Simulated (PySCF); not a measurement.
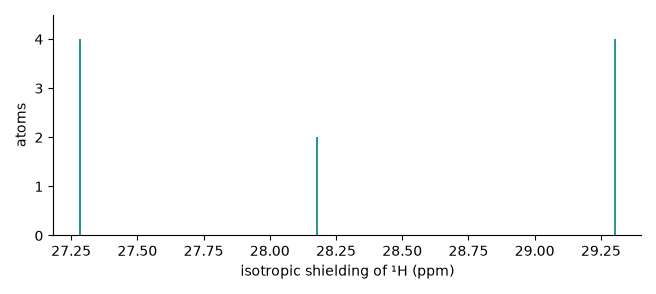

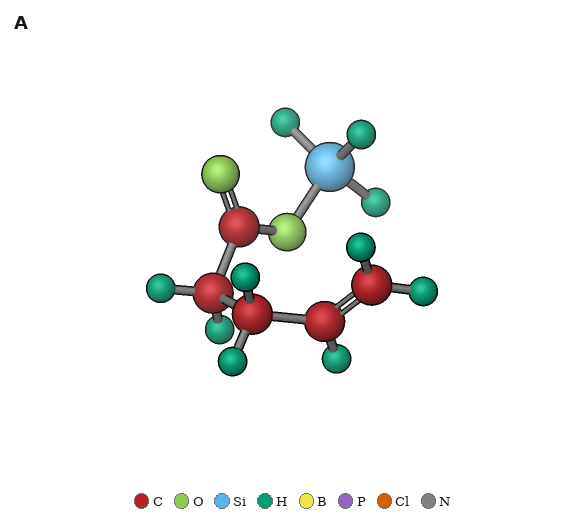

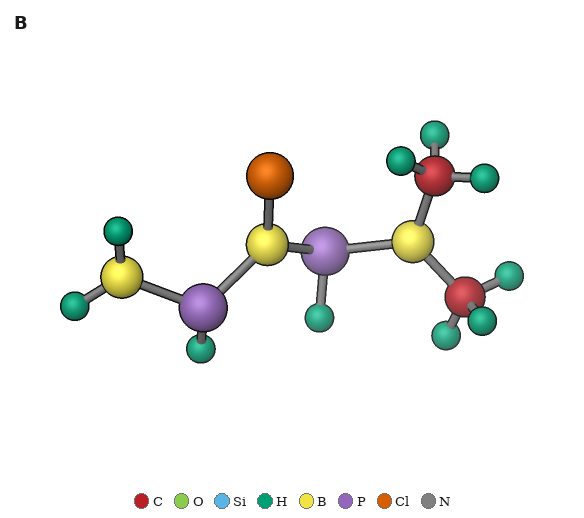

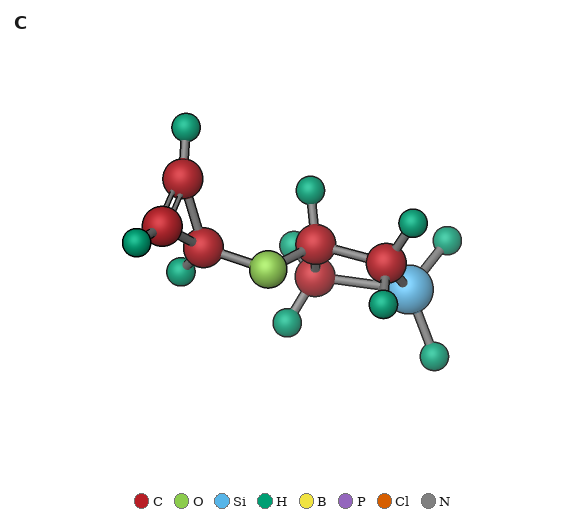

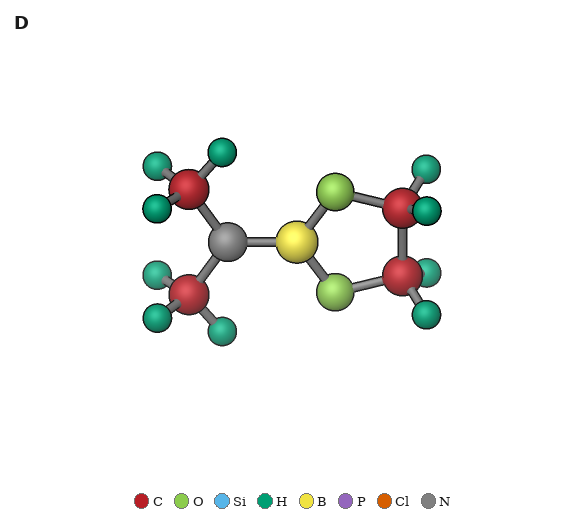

The sticks are computed shieldings of one of the molecules, for one fixed geometry (GFN2-xTB) with near-equal lines merged to their mean. Low shielding means a high chemical shift. Method: GIAO PBE0/pcSseg-1 NMR shielding, non-relativistic, gas phase (PySCF 2.14.0).

### Which molecule gives this pattern?

D, `CN(C)B1OCCO1`. Its 10 H atoms give lines at 27.28 (4 atoms), 28.18 (2 atoms), 29.30 (4 atoms) ppm.

The geometry is semi-empirical. Around B, P, Si such bond lengths and angles can be off by a tenth of an ångström or more and by several degrees, and values that hang on the shape move with them.

Run times: 4 timed runs behind this (PBE0/pcSseg-1 NMR shielding; inputs of 18 atoms) needed 27 to 42 s of wall time each, on one thread of Intel Xeon 6975P-C or Intel Xeon Platinum 8488C. The hosts were shared with other jobs, which can slow a run.
